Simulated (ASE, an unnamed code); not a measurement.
# Relaxing Pd/Pt superlattice along [111] (96 atoms), part 2 of 3

How does Pd/Pt superlattice along [111] (96 atoms) relax, and what do bonds, charges and levels look like afterwards?

unnamed code; Kohn-Sham DFT, RPBE, PAW (set soft_2), plane waves.

The cell: 48 Pd and 48 Pt. The host structure and its lattice constant were typed by rule, without a check against the phase diagram. Spin–orbit coupling is left out.

So far. Step 2 (Single point at the start): The r.m.s. force component of 0.27 eV/Å and the pressure of 14 GPa set the starting point.

## 3. Cell and atoms relaxed

The cell is relaxed with the atoms, since the starting lattice needn't suit this functional.

Input file input.yaml:

```yaml
crystal:
  lattice:
    - [11.05066, 0.0, 0.0]
    - [-5.52533, 9.57016, 0.0]
    - [0.0, 0.0, 13.53425]
  atoms:
    [... the 96 atom lines of step 2 ...]
kpoints:
  mp_grid: { grid: [2, 2, 1] }
hamiltonian:
  xc: rpbe
scf:
  occupations: { method: methfessel_paxton, width: 0.15 }
output:
  forces: true
relax:
  f_tol: 0.05
  max_steps: 200
  cell: {}
```

The run is started by

```bash
dft run input.yaml --threads 32 --pin off --max-ram 143360MiB --backend cuda --events-out ev --progress --plain --runs-dir out
```

Numbers of over 12 decimals in the logs are rounded to 6 here.

Log:

```text
[...]
GPU FFT provider: cuFFT
GPU libraries: cuBLAS 13.8.1, cuFFT 12.4.0, cuSOLVER 12.3.2
[...]
Crystal: 96 atoms, lattice volume = 1431.336 Å³
Basis set: ecut = 420 eV, 28029 PW (Γ), exchange–correlation on 150×150×192 points (8 copies of the dense FFT grid, shifted against one another)
Bands: 1037, of which v1, the nominal top of the filled ones, is band 864 counted from 1 (863 counted from 0)
Symmetry: 1 space group operations
[...]
k-points: 4
[...]
GPU buffer pool allocated for 540000 grid points (all kernels)
[...]
SCF iter   1: F=—  HF=-936826.950431 eV  |F-HF|=—  |Δ(HF+E_count)|=         —  Δρ=8.61e-3  dr2=1.17e0  ethr=1.77e-3  ⟨swp⟩=5.0  Hψ=14338  notcnv=0  defer=214
[...]
SCF iter   9: F=-936826.849915 eV  HF=-936826.849915 eV  |F-HF|=1.96e-8  |Δ(HF+E_count)|=   2.19e-8  S|Δr|=    0.00e0  Δρ=8.76e-7  dr2=2.59e-8  ethr=5.79e-12  ⟨swp⟩=3.0  Hψ=9548  notcnv=0
SCF 1 converged in 9 iterations: F = -936826.849915 eV  dr2 = 2.59e-8
[...]
relax step   1: F+E_penalty+E_count = -936826.84991480 eV  Δ(F+E_penalty+E_count) = +0.000e0 eV  max|allowed force component| = 9.074e-1 eV/Å  Δτ_max = 0.0000 Å  P = +13.902 GPa  Ω = 1431.336 Å³  (9 SCF iters, dr2 threshold 1.00e-7 eV, accepted)
[...]
relax step   2: F+E_penalty+E_count = -936826.26143141 eV  Δ(F+E_penalty+E_count) = +5.885e-1 eV  max|allowed force component| = 2.601e-1 eV/Å  Δτ_max = 0.0586 Å  P = -11.433 GPa  Ω = 1640.465 Å³  energy of the carried Pulay correction = -1.065e-1 eV  (8 SCF iters, dr2 threshold 9.60e-6 eV, rejected (line search))
[...]
relax step   3: F+E_penalty+E_count = -936830.74159276 eV  Δ(F+E_penalty+E_count) = -3.892e0 eV  max|allowed force component| = 2.040e-1 eV/Å  Δτ_max = 0.0828 Å  P = +3.543 GPa  Ω = 1496.807 Å³  energy of the carried Pulay correction = -3.498e-2 eV  (12 SCF iters, accepted)
[...]
relax step   4: F+E_penalty+E_count = -936830.93556412 eV  Δ(F+E_penalty+E_count) = -1.940e-1 eV  max|allowed force component| = 3.683e-2 eV/Å  Δτ_max = 0.0242 Å  P = -0.066 GPa  Ω = 1525.656 Å³  energy of the carried Pulay correction = -4.990e-2 eV  (7 SCF iters, dr2 threshold 9.60e-6 eV, accepted)
[...]
relax step   5: F+E_penalty+E_count = -936831.10330010 eV  Δ(F+E_penalty+E_count) = -1.677e-1 eV  max|allowed force component| = 9.445e-3 eV/Å  Δτ_max = 0.0188 Å  P = +0.038 GPa  Ω = 1523.569 Å³  energy of the carried Pulay correction = -4.883e-2 eV  (7 SCF iters, dr2 threshold 4.87e-6 eV, accepted)
[...]
relax step   6: F+E_penalty+E_count = -936831.10794238 eV  Δ(F+E_penalty+E_count) = -4.642e-3 eV  max|allowed force component| = 1.940e-3 eV/Å  Δτ_max = 0.0183 Å  P = +0.016 GPa  Ω = 1523.640 Å³  energy of the carried Pulay correction = -4.887e-2 eV  (8 SCF iters, dr2 threshold 5.43e-8 eV, accepted)
[...]
relax step   7: F+E_penalty+E_count = -936831.14599050 eV  Δ(F+E_penalty+E_count) = -3.805e-2 eV  max|allowed force component| = 1.949e-3 eV/Å  Δτ_max = 0.0000 Å  P = -0.021 GPa  Ω = 1523.640 Å³  stress off target by 2.78e-2 GPa  SCF on the basis re-selected at this cell (its energy is not comparable with the rows above)  (7 SCF iters)
basis re-selected at this cell: Δ(F+E_penalty+E_count) = -3.805e-2 eV, ΔP = -0.037 GPa vs the last step (what re-selecting the basis moved, of the pressure what is left beyond the Pulay correction that the steps carried, after the strain that the cell walked since its last selection, [...]
SCF converged after 7 iterations
[...]
Free energy (F): -936831.145991 eV
[...]
Internal energy: -936830.723091 eV  (E = F + TS)
E sigma→0 (E₀):  -936831.040266 eV
Entropy (-TS):   -0.422900 eV (-4.405 meV/atom)
Fermi energy:    19.964242 eV
[...]
--- Forces (eV/Å), atoms counted from 1 ---
[... 96 lines of forces left out ...]
  max |Σ_I F_I| component: 6.96e-6 eV/Å
--- Stress (GPa, compression-positive) ---
       -0.019307      -0.002646       0.005501
       -0.002646      -0.021033       0.001487
        0.005501       0.001487      -0.022492
  P = ⅓ Tr σ = -0.0209 GPa (-0.209 kbar)
--- Band table (eV) ---
[... left out ...]
--- Relaxed structure (6 steps of the walk, 5 accepted, 1 SCFs on fresh bases) ---
  F+E_penalty+E_count = -936831.14599050 eV   max|allowed force component| = 1.949e-3 eV/Å   (the final SCF, on the basis selected at the relaxed cell)
  cell:  # Å, volume = 1523.6403 Å³
    - [11.253014, 0.00398686, -0.016805]
    - [-5.623054, 9.738315, -0.00131954]
    - [-0.020582, -0.013749, 13.900880]
  atoms:
[... 96 atom lines left out ...]
```

Elapsed: 13 s, on 1 × NVIDIA GB200 with 32 threads of Arm Neoverse V2, shared host; peak memory 1.7 GiB.

That memory is the host's; the program planned up to 26.3 GiB on the GPU.

The program notes that the band table was not solved further than the SCF left it.

Step by step:

| step | energy less that of the first step (eV) | largest force component (eV/Å) | pressure (GPa) | volume (Å³) |
| --- | --- | --- | --- | --- |
| 1 | 0.0000 | 0.9074 | 13.90 | 1431.34 |
| 2 | 0.5885 | 0.2601 | -11.43 | 1640.47 |
| 3 | -3.8917 | 0.2040 | 3.54 | 1496.81 |
| 4 | -4.0856 | 0.0368 | -0.07 | 1525.66 |
| 5 | -4.2534 | 0.0094 | 0.04 | 1523.57 |
| 6 | -4.2580 | 0.0019 | 0.02 | 1523.64 |
| 7* | -4.2961 | 0.0019 | -0.02 | 1523.64 |

Relaxation steps marked * repeat the geometry before them on a plane-wave basis chosen anew for their cell, so energy and pressure can jump there. Relaxation step 2 was tried and not accepted.

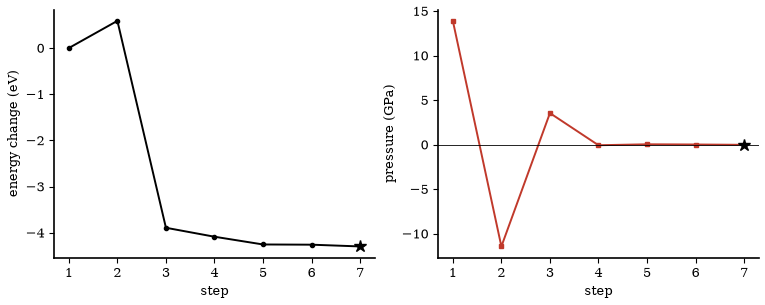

Energy and pressure along the relaxation. Stars mark steps on a basis chosen anew.

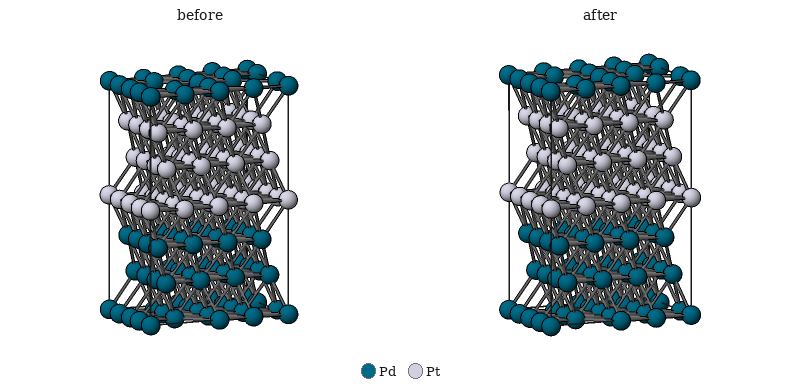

The structure before and after the relaxation, drawn at the same scale.

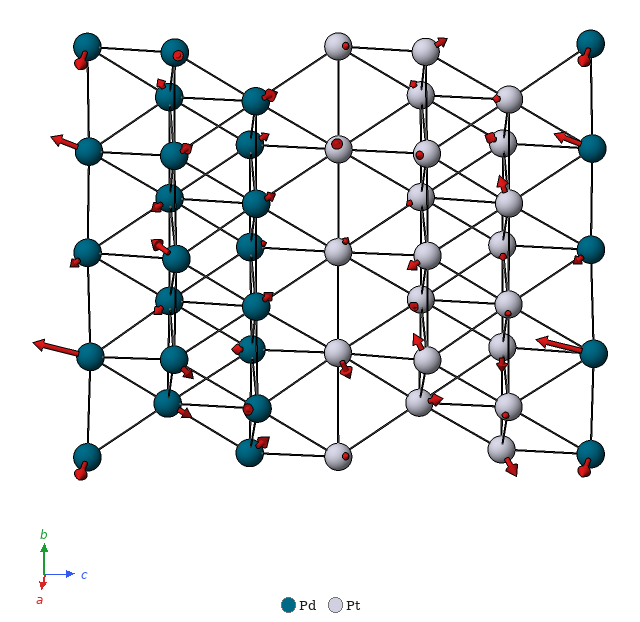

Displacements in the relaxation, exaggerated, measured against the changing cell; the longest in the cell stands for 0.10 Å. Drawn is a slice 4 Å thick, seen along the normal of the bc plane.

| cell as run | before | after | change |
| --- | --- | --- | --- |
| a (Å) | 11.051 | 11.253 | +1.8 % |
| b (Å) | 11.051 | 11.245 | +1.8 % |
| c (Å) | 13.534 | 13.901 | +2.7 % |
| α (°) | 90.00 | 90.01 | +0.0 % |
| β (°) | 90.00 | 90.17 | +0.2 % |
| γ (°) | 120.00 | 119.98 | -0.0 % |
| volume (Å³/atom) | 14.91 | 15.87 | +6.4 % |

The atoms that moved most (Å, as changes of fractional coordinates times the final cell):

| atom | dx | dy | dz | length |
| --- | --- | --- | --- | --- |
| Pd18 | -0.005 | 0.025 | -0.098 | 0.101 |
| Pd1 | 0.005 | -0.005 | -0.082 | 0.082 |
| Pt91 | 0.011 | -0.019 | 0.075 | 0.078 |
| Pd23 | -0.037 | -0.057 | -0.018 | 0.070 |
| Pt95 | 0.034 | -0.036 | -0.047 | 0.068 |
| Pd37 | -0.036 | -0.050 | -0.022 | 0.066 |
| Pd13 | -0.007 | 0.022 | -0.059 | 0.063 |
| Pd9 | 0.008 | 0.022 | -0.056 | 0.061 |

The relaxation changed the energy by -44.8 meV/atom, and atoms moved by 0.04 Å r.m.s., 0.10 Å at most.

## 4. Distances and neighbours after relaxation

Bonds before and after, by the cutoffs listed below:

| pair | bonds before | bonds after | mean before (Å) | mean after (Å) | spread before (Å) | spread after (Å) |
| --- | --- | --- | --- | --- | --- | --- |
| Pd-Pd | 240 | 240 | 2.756 | 2.820 | 0.030 | 0.010 |
| Pd-Pt | 96 | 96 | 2.770 | 2.826 | 0.030 | 0.004 |
| Pt-Pt | 240 | 240 | 2.767 | 2.820 | 0.028 | 0.010 |

Density 15.8 g/cm³, 15.87 Å³ an atom.

g(r), total and by pair (bins of 0.2 Å):

| r (Å) | total | Pd-Pd | Pd-Pt | Pt-Pt |
| --- | --- | --- | --- | --- |
| 2.80 | 9.50 | 15.85 | 3.17 | 15.85 |
| 3.00 | 0.00 | 0.00 | 0.00 | 0.00 |
| 3.20 | 0.00 | 0.00 | 0.00 | 0.00 |
| 3.40 | 0.00 | 0.00 | 0.00 | 0.00 |
| 3.60 | 0.00 | 0.00 | 0.00 | 0.00 |
| 3.80 | 0.00 | 0.00 | 0.00 | 0.00 |
| 4.00 | 2.40 | 3.19 | 1.60 | 3.20 |
| 4.20 | 0.00 | 0.00 | 0.00 | 0.00 |
| 4.40 | 0.00 | 0.00 | 0.00 | 0.00 |
| 4.60 | 0.00 | 0.00 | 0.00 | 0.00 |
| 4.80 | 4.71 | 7.45 | 2.48 | 6.40 |
| 5.00 | 1.64 | 1.04 | 1.74 | 2.04 |
| 5.20 | 0.00 | 0.00 | 0.00 | 0.00 |
| 5.40 | 0.00 | 0.00 | 0.00 | 0.00 |
| 5.60 | 2.38 | 3.18 | 1.58 | 3.19 |
| 5.80 | 0.00 | 0.00 | 0.00 | 0.00 |
| 6.00 | 0.00 | 0.00 | 0.00 | 0.00 |
| 6.20 | 1.57 | 1.71 | 1.44 | 1.71 |
| 6.40 | 2.24 | 2.10 | 2.38 | 2.10 |
| 6.60 | 0.00 | 0.00 | 0.00 | 0.00 |
| 6.80 | 0.62 | 1.07 | 0.36 | 0.71 |
| 7.00 | 0.44 | 0.00 | 0.69 | 0.35 |
| 7.20 | 0.00 | 0.00 | 0.00 | 0.00 |
| 7.40 | 4.78 | 5.50 | 4.23 | 5.20 |
| 7.60 | 0.67 | 0.00 | 1.19 | 0.30 |
| 7.80 | 0.00 | 0.00 | 0.00 | 0.00 |

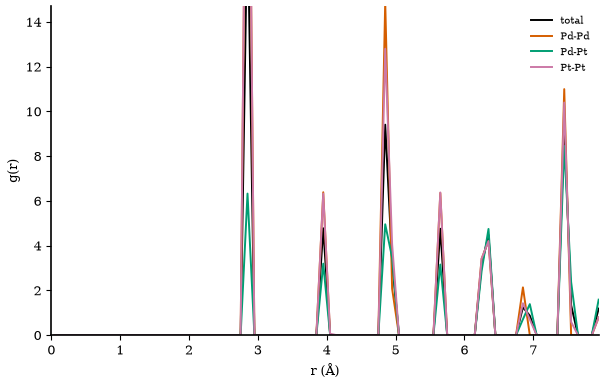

Pair distribution functions, with peaks cut at 14.

Neighbours by pair of elements; one cutoff, the widest of the pairs' first minima of g(r), serves all pairs of this metal:

| pair A-B | cutoff (Å) | bonds | mean length (Å) | spread (Å) | shortest (Å) | B about A | A about B |
| --- | --- | --- | --- | --- | --- | --- | --- |
| Pd-Pd | 3.23 | 240 | 2.82 | 0.01 | 2.81 | 10 | 10 |
| Pd-Pt | 3.23 | 96 | 2.83 | 0.004 | 2.82 | 2 | 2 |
| Pt-Pt | 3.23 | 240 | 2.82 | 0.01 | 2.81 | 10 | 10 |

How many atoms have how many bonded neighbours:

| element | mean | 12 |
| --- | --- | --- |
| Pd | 12 | 48 |
| Pt | 12 | 48 |

Counting bonds as in the table, all Pd atoms have 12 and all Pt atoms have 12 bonded neighbours.

(Continued in part 3 of 3.)

[Logs are printed without paths, hosts, clocks, repeated set-up lines and the standing remarks that a program may print on its own settings, such as how far it seeks lower states.]

[Hosts, paths, dates, database ids (printed as entryN), source tags and the programs' standing remarks are cut or masked in the printed files.]
